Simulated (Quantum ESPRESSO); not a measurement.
# Band extrema and thermoelectric coefficients of NaTlCl2 (invented, CuAu-ordered zincblende type), part 2 of 7

Wanted: the gap, valleys, effective masses and constant-relaxation-time transport of NaTlCl2 (invented, CuAu-ordered zincblende type).

Quantum ESPRESSO 7.5; DFT LDA, scalar-relativistic, plane waves, GBRV ultrasoft pseudopotentials.

So far, gap on the ground-state mesh (eV): step 2 (a first look on a coarse mesh) 2.35.

### 3. Relaxing the structure

Band edges move by tens of meV for each per cent of volume, so cell and ions are relaxed before anything is read from the bands.

File relax.in:

```
&control
   calculation = 'vc-relax'
   prefix = 'x'
   outdir = './tmp'
   pseudo_dir = './pseudo'
   tprnfor = .true.
   tstress = .true.
   forc_conv_thr = 2.0d-05
   etot_conv_thr = 1.0d-07
   nstep = 40
/
&system
   ibrav = 0
   nat = 4
   ntyp = 3
   ecutwfc = 45.0
   ecutrho = 270.0
   occupations = 'fixed'
   nbnd = 20
/
&electrons
   conv_thr = 1.0d-11
   mixing_beta = 0.7
   electron_maxstep = 100
/
&ions
/
&cell
   press_conv_thr = 0.1
/
ATOMIC_SPECIES
 Na     22.9898  Na.upf
 Tl    204.3800  Tl.upf
 Cl     35.4500  Cl.upf
CELL_PARAMETERS angstrom
     4.712490000    0.000000000    0.000000000
     0.000000000    4.712490000    0.000000000
     0.000000000    0.000000000    6.664470000
ATOMIC_POSITIONS crystal
 Na     0.000000000   0.000000000   0.000000000
 Tl     0.500000000   0.500000000   0.500000000
 Cl     0.000000000   0.500000000   0.250000000
 Cl     0.500000000   0.000000000   0.750000000
K_POINTS automatic
 6 6 4 0 0 0
```

On the command line:

```console
OMP_NUM_THREADS=1 mpirun -n 4 pw.x -nk 4 -in relax.in > relax.out
```

Log:

```text
[banner, memory and clock lines left out]
Program PWSCF v.7.5

     Message from routine setup:
     using ibrav=0 with symmetry is DISCOURAGED, use correct ibrav instead

     G-vector sticks info

     bravais-lattice index     =            0
     lattice parameter (alat)  =       8.9053  a.u.
     unit-cell volume          =     998.7645 (a.u.)^3
     number of atoms/cell      =            4
     number of atomic types    =            3
     number of electrons       =        36.00
     number of Kohn-Sham states=           20
     kinetic-energy cutoff     =      45.0000  Ry
     charge density cutoff     =     270.0000  Ry
     scf convergence threshold =      1.0E-11
     mixing beta               =       0.7000
     number of iterations used =            8  plain     mixing
     energy convergence thresh.=      1.0E-07
     force convergence thresh. =      2.0E-05
     press convergence thresh. =      1.0E-01
     Exchange-correlation=  SLA  PZ   NOGX NOGC
                           (   1   1   0   0   0   0   0)
     nstep                     =           40

     celldm(1)=   8.905315  celldm(2)=   0.000000  celldm(3)=   0.000000
     celldm(4)=   0.000000  celldm(5)=   0.000000  celldm(6)=   0.000000

     crystal axes: (cart. coord. in units of alat)
               a(1) = (   1.000000   0.000000   0.000000 )
               a(2) = (   0.000000   1.000000   0.000000 )
               a(3) = (   0.000000   0.000000   1.414214 )

     reciprocal axes: (cart. coord. in units 2 pi/alat)
               b(1) = (  1.000000  0.000000  0.000000 )
               b(2) = (  0.000000  1.000000  0.000000 )
               b(3) = (  0.000000  0.000000  0.707106 )

     PseudoPot. # 1 for Na read from file:
     ./pseudo/Na.upf
     Pseudo is Ultrasoft, Zval =  9.0
     Using radial grid of  819 points,  5 beta functions with:
                l(1) =   0
                l(2) =   0
                l(3) =   1
                l(4) =   1
                l(5) =   2
     Q(r) pseudized with  8 coefficients,  rinner =    1.250   1.250   1.250
                                                       1.250   1.250

     PseudoPot. # 2 for Tl read from file:
     ./pseudo/Tl.upf
     Pseudo is Ultrasoft + core correction, Zval = 13.0
     Using radial grid of  899 points,  6 beta functions with:
                l(1) =   0
                l(2) =   0
                l(3) =   1
                l(4) =   1
                l(5) =   2
                l(6) =   2
     Q(r) pseudized with  6 coefficients,  rinner =    1.100   1.100   1.100
                                                       1.100   1.100

     PseudoPot. # 3 for Cl read from file:
     ./pseudo/Cl.upf
     Pseudo is Ultrasoft + core correction, Zval =  7.0
     Using radial grid of  909 points,  6 beta functions with:
                l(1) =   0
                l(2) =   0
                l(3) =   1
                l(4) =   1
                l(5) =   2
[...]
Q(r) pseudized with  8 coefficients,  rinner =    1.300   1.300   1.300
                                                       1.300   1.300

     atomic species   valence    mass     pseudopotential
     Na                9.00    22.98980     Na( 1.00)
     Tl               13.00   204.38000     Tl( 1.00)
     Cl                7.00    35.45000     Cl( 1.00)

      8 Sym. Ops. (no inversion) found

   Cartesian axes

     site n.     atom                  positions (alat units)
         1        Na     tau(   1) = (   0.0000000   0.0000000   0.0000000  )
         2        Tl     tau(   2) = (   0.5000000   0.5000000   0.7071071  )
         3        Cl     tau(   3) = (   0.0000000   0.5000000   0.3535535  )
         4        Cl     tau(   4) = (   0.5000000   0.0000000   1.0606606  )

     number of k points=    30
                       cart. coord. in units 2pi/alat
        k(    1) = (   0.0000000   0.0000000   0.0000000), wk =   0.0138889
        k(    2) = (   0.0000000   0.0000000   0.1767766), wk =   0.0277778
        k(    3) = (   0.0000000   0.0000000  -0.3535532), wk =   0.0138889
        k(    4) = (   0.0000000   0.1666667   0.0000000), wk =   0.0555556
        k(    5) = (   0.0000000   0.1666667   0.1767766), wk =   0.1111111
        k(    6) = (   0.0000000   0.1666667  -0.3535532), wk =   0.0555556
        k(    7) = (   0.0000000   0.3333333   0.0000000), wk =   0.0555556
        k(    8) = (   0.0000000   0.3333333   0.1767766), wk =   0.1111111
        k(    9) = (   0.0000000   0.3333333  -0.3535532), wk =   0.0555556
        k(   10) = (   0.0000000  -0.5000000   0.0000000), wk =   0.0277778
        k(   11) = (   0.0000000  -0.5000000   0.1767766), wk =   0.0555556
        k(   12) = (   0.0000000  -0.5000000  -0.3535532), wk =   0.0277778
        k(   13) = (   0.1666667   0.1666667   0.0000000), wk =   0.0555556
        k(   14) = (   0.1666667   0.1666667   0.1767766), wk =   0.1111111
        k(   15) = (   0.1666667   0.1666667  -0.3535532), wk =   0.0555556
        k(   16) = (   0.1666667   0.3333333   0.0000000), wk =   0.1111111
[...]
Dense  grid:    74773 G-vectors     FFT dimensions: (  48,  48,  72)

     Smooth grid:    40621 G-vectors     FFT dimensions: (  40,  40,  54)

     Initial potential from superposition of free atoms

     starting charge      35.9910, renormalised to      36.0000

     negative rho (up, down):  7.814E-02 0.000E+00
     Starting wfcs are   22 randomized atomic wfcs

     per-process dynamical memory:    69.5 Mb

     Self-consistent Calculation

     iteration #  1     ecut=    45.00 Ry     beta= 0.70
     Davidson diagonalization with overlap
     ethr =  1.00E-02,  avg # of iterations =  2.0

     Threshold (ethr) on eigenvalues was too large:
     Diagonalizing with lowered threshold

     Davidson diagonalization with overlap
     ethr =  4.76E-04,  avg # of iterations =  2.5

     negative rho (up, down):  7.850E-02 0.000E+00

     total energy              =    -306.84208939 Ry
     estimated scf accuracy    <       0.15928145 Ry

     iteration #  2     ecut=    45.00 Ry     beta= 0.70
     Davidson diagonalization with overlap
     ethr =  4.42E-04,  avg # of iterations =  2.9

     negative rho (up, down):  7.718E-02 0.000E+00

     total energy              =    -306.89169172 Ry
     estimated scf accuracy    <       0.07468551 Ry

     iteration #  3     ecut=    45.00 Ry     beta= 0.70
     Davidson diagonalization with overlap
     ethr =  2.07E-04,  avg # of iterations =  2.0

     negative rho (up, down):  7.641E-02 0.000E+00

     total energy              =    -306.90590805 Ry
[...]
k(   25) = (   0.3452079  -0.5178119   0.0000000), wk =   0.0555556
        k(   26) = (   0.3452079  -0.5178119   0.1828290), wk =   0.1111111
        k(   27) = (   0.3452079  -0.5178119  -0.3656579), wk =   0.0555556
        k(   28) = (  -0.5178119  -0.5178119   0.0000000), wk =   0.0138889
        k(   29) = (  -0.5178119  -0.5178119   0.1828290), wk =   0.0277778
        k(   30) = (  -0.5178119  -0.5178119  -0.3656579), wk =   0.0138889

     Dense  grid:    67475 G-vectors     FFT dimensions: (  45,  45,  64)

     Smooth grid:    36629 G-vectors     FFT dimensions: (  40,  40,  54)

     Initial potential from superposition of free atoms

     starting charge      35.9910, renormalised to      36.0000

[...]
Starting wfcs are   22 randomized atomic wfcs

     per-process dynamical memory:    75.8 Mb

     Self-consistent Calculation

[...]
c_bands:  1 eigenvalues not converged
[...]
total energy              =    -306.92455092 Ry
[...]
iteration #  6     ecut=    45.00 Ry     beta= 0.70
     Davidson diagonalization with overlap
     ethr =  2.84E-08,  avg # of iterations =  3.5

[...]
total energy              =    -306.92455610 Ry
     estimated scf accuracy    <       0.00000085 Ry

     iteration #  7     ecut=    45.00 Ry     beta= 0.70
     Davidson diagonalization with overlap
     ethr =  2.35E-09,  avg # of iterations =  5.7

[...]
total energy              =    -306.92455688 Ry
     estimated scf accuracy    <       0.00000004 Ry

     iteration #  8     ecut=    45.00 Ry     beta= 0.70
     Davidson diagonalization with overlap
     ethr =  1.13E-10,  avg # of iterations =  4.3

     negative rho (up, down):  7.511E-02 0.000E+00

     total energy              =    -306.92455690 Ry
     estimated scf accuracy    <          3.5E-09 Ry

     iteration #  9     ecut=    45.00 Ry     beta= 0.70
     Davidson diagonalization with overlap
     ethr =  9.83E-12,  avg # of iterations =  4.6

     negative rho (up, down):  7.511E-02 0.000E+00

     total energy              =    -306.92455690 Ry
     estimated scf accuracy    <          2.8E-10 Ry

     iteration # 10     ecut=    45.00 Ry     beta= 0.70
     Davidson diagonalization with overlap
     ethr =  7.75E-13,  avg # of iterations =  5.1

     negative rho (up, down):  7.511E-02 0.000E+00

     total energy              =    -306.92455690 Ry
     estimated scf accuracy    <          9.9E-11 Ry

     iteration # 11     ecut=    45.00 Ry     beta= 0.70
     Davidson diagonalization with overlap
     ethr =  2.76E-13,  avg # of iterations =  2.3

     negative rho (up, down):  7.511E-02 0.000E+00

     total energy              =    -306.92455690 Ry
     estimated scf accuracy    <          1.2E-12 Ry

     iteration # 12     ecut=    45.00 Ry     beta= 0.70
     Davidson diagonalization with overlap
     ethr =  1.00E-13,  avg # of iterations =  1.7

     negative rho (up, down):  7.511E-02 0.000E+00

     total energy              =    -306.92455690 Ry
     estimated scf accuracy    <          5.5E-13 Ry

     iteration # 13     ecut=    45.00 Ry     beta= 0.70
     Davidson diagonalization with overlap
     ethr =  1.00E-13,  avg # of iterations =  1.0

     negative rho (up, down):  7.511E-02 0.000E+00

     End of self-consistent calculation

[...]
k = 0.0000 0.0000-0.3657 (  4586 PWs)   bands (ev):

[...]
k = 0.0000 0.1726-0.3657 (  4592 PWs)   bands (ev):

[...]
k = 0.0000 0.3452 0.0000 (  4594 PWs)   bands (ev):

[...]
k = 0.0000 0.3452 0.1828 (  4595 PWs)   bands (ev):

[...]
k = 0.0000 0.3452-0.3657 (  4596 PWs)   bands (ev):

[...]
k =-0.0000-0.5178 0.0000 (  4610 PWs)   bands (ev):

[...]
k =-0.0000-0.5178 0.1828 (  4592 PWs)   bands (ev):

[...]
k =-0.0000-0.5178-0.3657 (  4596 PWs)   bands (ev):

[...]
k = 0.1726 0.1726 0.0000 (  4561 PWs)   bands (ev):

[...]
k = 0.1726 0.1726 0.1828 (  4581 PWs)   bands (ev):

[...]
k = 0.1726 0.1726-0.3657 (  4598 PWs)   bands (ev):

[...]
k = 0.1726 0.3452 0.0000 (  4579 PWs)   bands (ev):

[...]
k = 0.1726 0.3452 0.1828 (  4593 PWs)   bands (ev):

[...]
k = 0.1726 0.3452-0.3657 (  4604 PWs)   bands (ev):

[...]
k = 0.1726-0.5178 0.0000 (  4604 PWs)   bands (ev):

[...]
k = 0.1726-0.5178 0.1828 (  4604 PWs)   bands (ev):

[...]
k = 0.1726-0.5178-0.3657 (  4596 PWs)   bands (ev):

[...]
k = 0.3452 0.3452 0.0000 (  4581 PWs)   bands (ev):

[...]
k = 0.3452 0.3452 0.1828 (  4594 PWs)   bands (ev):

[...]
-0.3940   1.2853   5.2292   5.4261

          k = 0.3452 0.3452-0.3657 (  4594 PWs)   bands (ev):

[...]
-0.3236   1.3450   5.5978   5.6010

          k = 0.3452-0.5178 0.0000 (  4604 PWs)   bands (ev):

[...]
-0.4760   1.2074   4.7881   5.1076

          k = 0.3452-0.5178 0.1828 (  4600 PWs)   bands (ev):

[...]
-0.4459   1.3184   5.0473   5.3620

          k = 0.3452-0.5178-0.3657 (  4572 PWs)   bands (ev):

   -48.0747 -20.6029 -20.5921 -20.5898 -12.0584 -12.0560  -8.0855  -8.0706
    -8.0270  -8.0005  -7.9982  -3.1852  -1.1190  -1.1018  -0.7197  -0.5694
    -0.4344   1.4302   5.3711   5.6673

          k =-0.5178-0.5178 0.0000 (  4544 PWs)   bands (ev):

   -48.0746 -20.6024 -20.5920 -20.5920 -12.0474 -12.0474  -8.0909  -8.0589
    -8.0171  -8.0014  -8.0014  -3.2808  -1.1136  -0.7149  -0.6396  -0.6396
    -0.4811   1.1246   4.7378   4.7378

          k =-0.5178-0.5178 0.1828 (  4576 PWs)   bands (ev):

   -48.0746 -20.6024 -20.5920 -20.5920 -12.0476 -12.0476  -8.0907  -8.0590
    -8.0162  -7.9994  -7.9994  -3.2241  -1.0796  -0.9626  -0.6844  -0.6844
    -0.5249   1.3625   5.0546   5.0546

          k =-0.5178-0.5178-0.3657 (  4536 PWs)   bands (ev):

   -48.0746 -20.6024 -20.5920 -20.5920 -12.0477 -12.0477  -8.0906  -8.0590
    -8.0152  -7.9973  -7.9973  -3.1603  -1.1803  -1.0396  -0.7276  -0.7276
    -0.5747   1.5640   5.4621   5.4621

     highest occupied, lowest unoccupied level (ev):     1.5640    4.4730

!    total energy              =    -306.92455690 Ry
     estimated scf accuracy    <          1.8E-14 Ry

     The total energy is the sum of the following terms:
     one-electron contribution =    -152.24493009 Ry
     hartree contribution      =      90.82411090 Ry
     xc contribution           =     -94.62368498 Ry
     ewald contribution        =    -150.88005274 Ry

     convergence has been achieved in  13 iterations

     negative rho (up, down):  7.511E-02 0.000E+00

     Forces acting on atoms (cartesian axes, Ry/au):

     atom    1 type  1   force =     0.00000000    0.00000000    0.00000000
     atom    2 type  2   force =     0.00000000    0.00000000    0.00000000
     atom    3 type  3   force =     0.00000000    0.00000000    0.00000207
     atom    4 type  3   force =     0.00000000    0.00000000   -0.00000207

     Total force =     0.000003     Total SCF correction =     0.000000

     Computing stress (Cartesian axis) and pressure

     negative rho (up, down):  7.511E-02 0.000E+00
          total   stress  (Ry/bohr**3)                   (kbar)     P=       -0.57
  -0.00000407   0.00000000   0.00000000           -0.60        0.00        0.00
   0.00000000  -0.00000407   0.00000000            0.00       -0.60        0.00
   0.00000000   0.00000000  -0.00000339            0.00        0.00       -0.50

     XML data file, charge density, pseudopotentials, collected wavefunctions
```

Elapsed: 4.2 min, on 4 MPI ranks of Intel Xeon Platinum 8375C at 2.90GHz (Ice Lake), shared host; peak memory 0.2 GiB.

Step by step:

```
step  energy less that of the first step (eV)  largest force (eV/Å)  volume (Å³)
   1                                   0.0000                0.6788       148.00
   2                                  -0.0204                0.6484       147.53
   3                                  -0.0496                0.6026       146.80
   4                                  -0.0902                0.5337       145.61
   5                                  -0.1433                0.4278       143.74
   6                                  -0.2041                0.2609       140.77
   7                                  -0.2458                0.0123       136.11
   8                                  -0.2467                0.0457       135.28
   9                                  -0.2473                0.0480       134.80
  10                                  -0.2482                0.0364       134.11
  11                                  -0.2487                0.0068       133.32
  12                                  -0.2487                0.0016       133.39
  13                                  -0.2488                0.0001       133.42
  14                                  -0.2488                0.0000       133.43
  15                                  -0.2455                0.0001       133.43
```

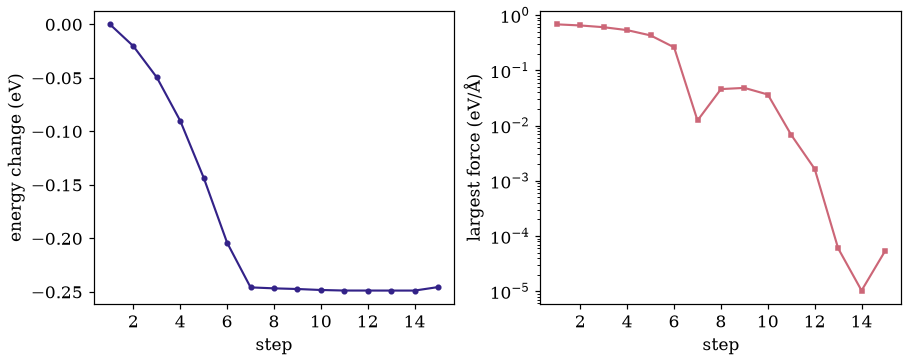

Energy and largest force along the relaxation.

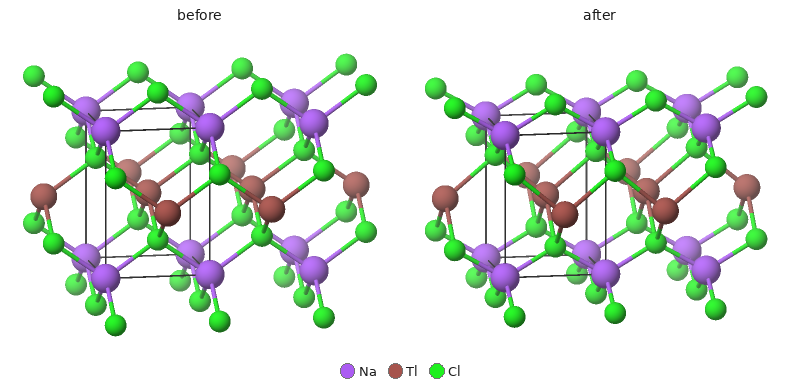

The structure before and after the relaxation, drawn at the same scale.

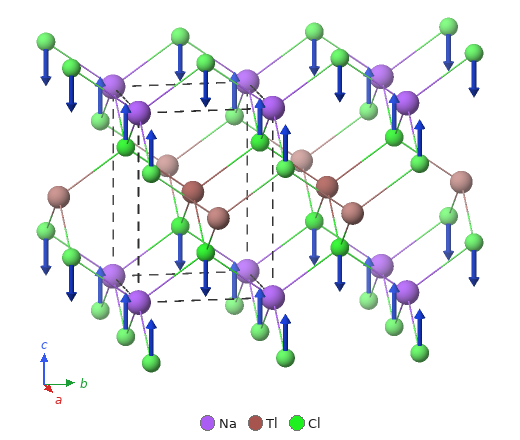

Displacements in the relaxation, exaggerated, measured against the changing cell; the longest in the cell stands for 0.28 Å. 1×2×1 cells are drawn. Some periodic images of atoms are drawn too.

```
conventional cell, symmetrised  before  after  change
                         a (Å)   4.712  4.550  -3.4 %
                         b (Å)   4.712  4.550  -3.4 %
                         c (Å)   6.664  6.444  -3.3 %
              volume (Å³/atom)   37.00  33.36  -9.8 %
```

The atoms that moved most (Å, as changes of fractional coordinates times the final cell):

```
atom     dx     dy      dz  length
 Cl4  0.000  0.000   0.284   0.284
 Cl3  0.000  0.000  -0.284   0.284
```

This step gave:

* free energy: -4175.9213 eV
* energy per atom: -1043.9803 eV
* volume per atom: 33.36 Å³
* pressure: -0.05667 GPa
* gap on the ground-state mesh: 2.909 eV

The relaxation ends with a largest force of 5.3e-5 eV/Å.

(Continued in part 3 of 7.)

[Launcher and loader lines and one remark on files are left out of these logs.]

[Logs are printed without paths, hosts, clocks, repeated set-up lines and the standing remarks that a program may print on its own settings, such as how far it seeks lower states.]

[Hosts, paths, dates, database ids (printed as entryN), source tags and the programs' standing remarks are cut or masked in the printed files.]
